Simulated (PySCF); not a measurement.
# C₆H₅Cl₃Si: a changed input and its effect

System: C₆H₅Cl₃Si.
Method of the first run: GIAO PBE0/pcSseg-1 NMR shielding, non-relativistic, IEF-PCM methanol (PySCF 2.14.0).

The geometry comes from this level: PBE0-D3(BJ)/def2-SVP. Text and figures count atoms from 1; the logs count them from 0 in places.

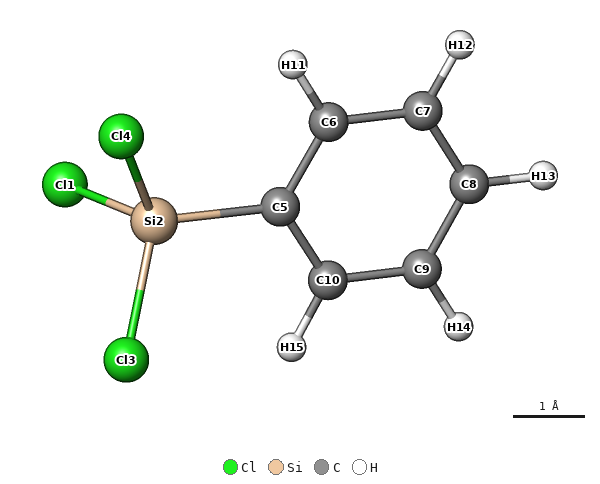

Fig. 1: The input geometry (ball-and-stick view, seen at a tilt; atoms are numbered from 1 in the order of the input).

## Input, the first run
```
{"job": {"kind": "nmr", "xc": "PBE0", "basis": "pcSseg-1", "solvent": "methanol", "pop": false}, "charge": 0, "multiplicity": 1}
Cl     2.823414    -2.317489     0.509550
Si     2.374886    -0.398220    -0.066052
Cl     3.100315    -0.144782    -1.970139
Cl     3.365648     0.874974     1.203297
C      0.552176    -0.078871    -0.023827
C     -0.053644     0.467126     1.117104
C     -1.431589     0.667024     1.154326
C     -2.215631     0.328642     0.052002
C     -1.621833    -0.208041    -1.090063
C     -0.244627    -0.409675    -1.130288
H      0.556569     0.745081     1.980338
H     -1.895342     1.094155     2.046520
H     -3.296083     0.489771     0.080740
H     -2.234358    -0.465803    -1.957108
H      0.214940    -0.818193    -2.034173
```

The first line tells a small driver script what to run in PySCF; the rest is the geometry in Å.

Command:
```bash
OMP_NUM_THREADS=1 python <driver script> task.json out
```

Hardware: 1 CPU thread, shared host.

## Output (the first run)
```
coarse grid: 16112 points
cycle   1  E = -1900.8470644409  dE =  1.528e+00  |g| = 4.808e-01  |ddm| = 4.030e+00
cycle   2  E = -1900.8264041501  dE =  2.066e-02  |g| = 5.798e-01  |ddm| = 1.226e+00
cycle   3  E = -1900.9113083311  dE = -8.490e-02  |g| = 5.674e-02  |ddm| = 6.852e-01
cycle   4  E = -1900.9117728656  dE = -4.645e-04  |g| = 3.988e-02  |ddm| = 9.643e-02
cycle   5  E = -1900.9121865337  dE = -4.137e-04  |g| = 8.424e-03  |ddm| = 4.281e-02
cycle   6  E = -1900.9122040735  dE = -1.754e-05  |g| = 2.254e-03  |ddm| = 9.664e-03
cycle   7  E = -1900.9122051748  dE = -1.101e-06  |g| = 8.731e-04  |ddm| = 2.367e-03
final grid: 141272 points
cycle   8  E = -1900.9669653866  dE = -4.071e-05  |g| = 7.330e-03  |ddm| = 4.599e-02
cycle   9  E = -1900.9669651214  dE =  2.652e-07  |g| = 6.835e-03  |ddm| = 1.425e-02
cycle  10  E = -1900.9669771155  dE = -1.199e-05  |g| = 8.015e-04  |ddm| = 7.184e-03
cycle  11  E = -1900.9669772327  dE = -1.172e-07  |g| = 1.887e-04  |ddm| = 8.493e-04
cycle  12  E = -1900.9669772414  dE = -8.708e-09  |g| = 6.498e-05  |ddm| = 2.293e-04
cycle  13  E = -1900.9669772424  dE = -1.039e-09  |g| = 2.058e-05  |ddm| = 7.441e-05
cycle  14  E = -1900.9669772426  dE = -1.123e-10  |g| = 4.835e-06  |ddm| = 2.040e-05
converged SCF energy = -1900.9669772426

GIAO shielding tensors (ppm)
atom      isotropic    diamagn.    paramagn.     s11        s22        s33       span
  0 Cl     786.717    1146.563    -359.847    676.934    742.429    940.787    263.852
  1 Si     324.735     874.779    -550.044    299.175    332.345    342.686     43.511
  2 Cl     821.303    1146.906    -325.603    700.077    790.560    973.270    273.193
  3 Cl     827.582    1146.939    -319.357    702.575    805.449    974.721    272.146
  4 C       48.684     262.292    -213.608    -36.387      9.722    172.718    209.105
  5 C       44.899     252.700    -207.801    -68.083     24.207    178.573    246.656
  6 C       49.639     253.306    -203.667    -61.537     32.345    178.107    239.644
  7 C       43.798     254.395    -210.596    -68.527     21.879    178.044    246.570
  8 C       49.450     253.316    -203.867    -62.063     32.248    178.164    240.227
  9 C       44.689     253.033    -208.343    -68.690     23.907    178.852    247.542
 10 H       23.258      31.739      -8.481     17.931     21.602     30.239     12.308
 11 H       23.391      29.713      -6.322     19.541     23.930     26.703      7.162
 12 H       23.289      29.161      -5.872     19.815     24.083     25.969      6.154
 13 H       23.377      29.698      -6.321     19.536     23.885     26.710      7.174
 14 H       23.251      31.676      -8.425     18.068     21.478     30.206     12.138
```

For the second run the input was changed thus:
```diff
-"solvent": "methanol"
-"pop": false
+"solvent": "chloroform"
+"pop": true
```

What does this change do to the results?

The total energy of the second run is 1.0 kcal/mol higher: the change of the electrostatic solvation energy at this fixed geometry, without cavity or dispersion terms. The dipole moment goes from 3.92 to 3.74 D. Of all shieldings, the largest change is that of Cl1, by −1.8 ppm. The number of SCF iterations is the same.

## Output (the second run)
```
coarse grid: 16112 points
cycle   1  E = -1900.8447158237  dE =  1.530e+00  |g| = 4.843e-01  |ddm| = 4.030e+00
cycle   2  E = -1900.8202608994  dE =  2.445e-02  |g| = 5.952e-01  |ddm| = 1.253e+00
cycle   3  E = -1900.9094944618  dE = -8.923e-02  |g| = 6.274e-02  |ddm| = 7.080e-01
cycle   4  E = -1900.9100913734  dE = -5.969e-04  |g| = 4.303e-02  |ddm| = 1.073e-01
cycle   5  E = -1900.9105767797  dE = -4.854e-04  |g| = 9.091e-03  |ddm| = 4.680e-02
cycle   6  E = -1900.9105971750  dE = -2.040e-05  |g| = 2.398e-03  |ddm| = 1.049e-02
cycle   7  E = -1900.9105984092  dE = -1.234e-06  |g| = 9.574e-04  |ddm| = 2.555e-03
final grid: 141272 points
cycle   8  E = -1900.9653721423  dE = -4.031e-05  |g| = 7.438e-03  |ddm| = 4.548e-02
cycle   9  E = -1900.9653713022  dE =  8.401e-07  |g| = 7.112e-03  |ddm| = 1.495e-02
cycle  10  E = -1900.9653843229  dE = -1.302e-05  |g| = 8.264e-04  |ddm| = 7.643e-03
cycle  11  E = -1900.9653844449  dE = -1.220e-07  |g| = 2.084e-04  |ddm| = 8.818e-04
cycle  12  E = -1900.9653844556  dE = -1.071e-08  |g| = 6.957e-05  |ddm| = 2.519e-04
cycle  13  E = -1900.9653844569  dE = -1.206e-09  |g| = 2.229e-05  |ddm| = 8.085e-05
cycle  14  E = -1900.9653844570  dE = -1.169e-10  |g| = 5.301e-06  |ddm| = 2.208e-05
converged SCF energy = -1900.9653844570

GIAO shielding tensors (ppm)
atom      isotropic    diamagn.    paramagn.     s11        s22        s33       span
  0 Cl     784.935    1146.528    -361.593    675.099    741.162    938.542    263.443
  1 Si     324.693     874.756    -550.064    299.731    331.387    342.960     43.228
  2 Cl     820.636    1146.888    -326.252    699.444    790.013    972.451    273.007
  3 Cl     827.098    1146.923    -319.825    702.127    805.094    974.071    271.944
  4 C       48.374     262.193    -213.819    -36.686      8.696    173.111    209.797
  5 C       45.008     252.785    -207.777    -68.070     24.929    178.165    246.235
  6 C       49.898     253.417    -203.520    -61.320     33.381    177.632    238.951
  7 C       44.316     254.446    -210.130    -67.937     23.347    177.539    245.475
  8 C       49.710     253.427    -203.716    -61.839     33.284    177.686    239.525
  9 C       44.771     253.111    -208.341    -68.710     24.591    178.430    247.141
 10 H       23.315      31.807      -8.492     18.007     21.634     30.305     12.299
 11 H       23.477      29.774      -6.298     19.648     23.994     26.787      7.139
 12 H       23.384      29.212      -5.828     19.924     24.161     26.065      6.141
 13 H       23.462      29.758      -6.296     19.642     23.950     26.793      7.151
 14 H       23.309      31.745      -8.436     18.143     21.509     30.274     12.131
```

## The two runs side by side

| quantity | the first run | the second run |
| --- | --- | --- |
| outcome | converged | converged |
| total energy (hartree) | −1900.966977 | −1900.965384 |
| HOMO (eV) | −7.73 | −7.76 |
| LUMO (eV) | −1.28 | −1.29 |
| dipole moment (D) | 3.92 | 3.74 |
| shielding of Cl1 (ppm) | 786.7 | 784.9 |
| shielding of Cl3 (ppm) | 821.3 | 820.6 |
| shielding of Cl4 (ppm) | 827.6 | 827.1 |
| shielding of C5 (ppm) | 48.7 | 48.4 |
| shielding of C7 (ppm) | 49.6 | 49.9 |
| shielding of C8 (ppm) | 43.8 | 44.3 |
| shielding of C9 (ppm) | 49.4 | 49.7 |
| SCF iterations | 14 | 14 |
| basis functions | 223 | 223 |
| wall time (shared host) | 42 s | 47 s |

Hardware used for the timed runs behind this: one thread of AMD EPYC 7R43. The machines were shared with other jobs.
